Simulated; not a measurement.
# Electron bands of MoGe₂N₄ monolayer

MoGe₂N₄ monolayer, with a = 2.997 Å in the plane. The bands below were taken from a PBE calculation by the program (a plane-wave cutoff of 420 eV and 18 × 18 × 1 k-points). Zero is the top of the valence band.

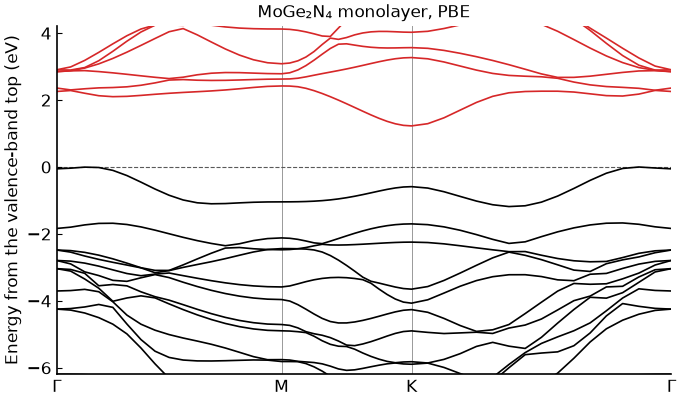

**Where on the path does the valence band peak?** Between Γ and K (about 12 % of the way from Γ). Another maximum, between Γ and M (about 12 % of the way from Γ), lies only 4 meV lower.

**Where does the lowest empty state lie?** At K.

**Is the gap on this path direct, and how large is it?** Indirect, 1.23 eV; the smallest vertical gap is 1.82 eV.

PBE as a rule gives too small a gap, so the measured one is probably larger. The run leaves out spin–orbit coupling, which splits some of these bands by up to a few tenths of an eV.

Cost of the run (SCF, bands and DOS, PBE-D3(BJ), Ge2MoN4, 7 atoms, k-mesh 18×18×1, cutoff 420 eV): 29 s of wall time on 2 threads of Arm Neoverse V1, shared host.
